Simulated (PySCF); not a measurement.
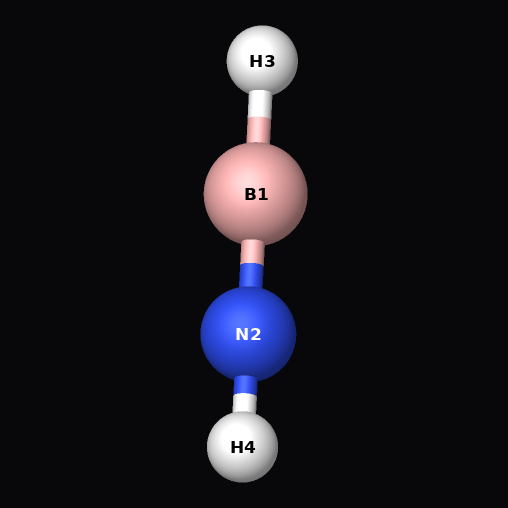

Atoms carry their numbers in the input. The computed structure is the end point of a PBE0-D4/def2-TZVP optimisation. No frequency run is at hand to confirm it as a minimum.

List the bonds and their lengths.

| bond | length (Å) |
| --- | --- |
| B1–N2 | 1.233 |
| B1–H3 | 1.172 |
| N2–H4 | 0.991 |

The PBE0-D4/def2-TZVP relaxation behind this (4 atoms in its input) took 3.4 s on 4 threads of Arm Neoverse V1. The host was shared with other jobs, which can slow a run.
